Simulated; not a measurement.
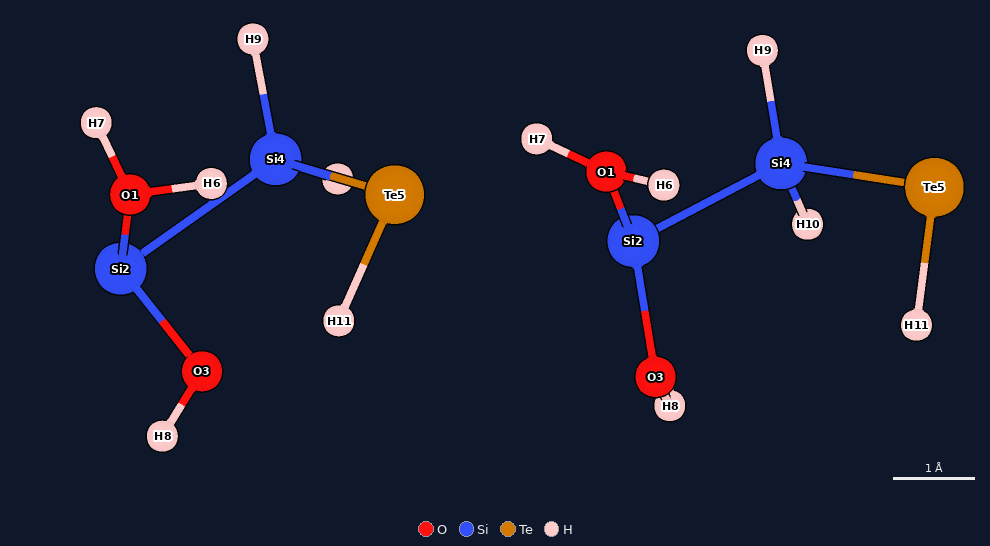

Two geometries of Si2H6TeO2, drawn at one scale. One is the start of a relaxation, the other its converged end. Style: ball-and-stick. Shown at a tilt.

These are results of an electronic-structure code, RKS LDA/def2-SVP, not measurements. Settings: no spin polarisation; force threshold 0.02 eV/Å; at most 50 steps.

Question: Which of the two is the end point?

Answer: The left one is the relaxed one. The run was meant to prepare an end point of a later path (hydrogen shift) calculation, from a guessed geometry; whether the relaxed structure still is that end point isn't judged here. H11 moves most after the best rigid fit: 1.03 Å. By element the largest moves are H 1.03 Å, Te 0.64 Å, Si 0.61 Å, O 0.58 Å. Among the contacts that change: Te5–H6 3.626 → 2.345 Å, O1–Si2 1.684 → 1.996 Å, Si2–Si4 2.281 → 2.422 Å, Si4–H9 1.431 → 1.516 Å. Among the angles between lasting bonds that change: H6–O1–H7 153.0° → 107.1°, O1–Si2–Si4 107.4° → 85.5°, O1–Si2–O3 110.4° → 90.6°. Among other motions, groups turn about Si4–Te5 by about 25°. After 17 accepted moves (19 points after the start) the energy has fallen by 62.3 kcal/mol. The largest force component goes from 5.5 to 0.014 eV/Å. The line search rejected the trial steps at points 11, 18 of the run, counted from 0.

Timing: the LDA/def2-SVP relaxation behind this (11 atoms in its input) took 38 s of wall time on 2 threads of Arm Neoverse V1, with a peak memory of 0.17 GiB. Launch command: `dft run input.yaml --threads 2 --pin off --max-ram 3072MiB --backend cpu --events-out ev --progress --plain --runs-dir out`. The host was shared, and the program was a development build.
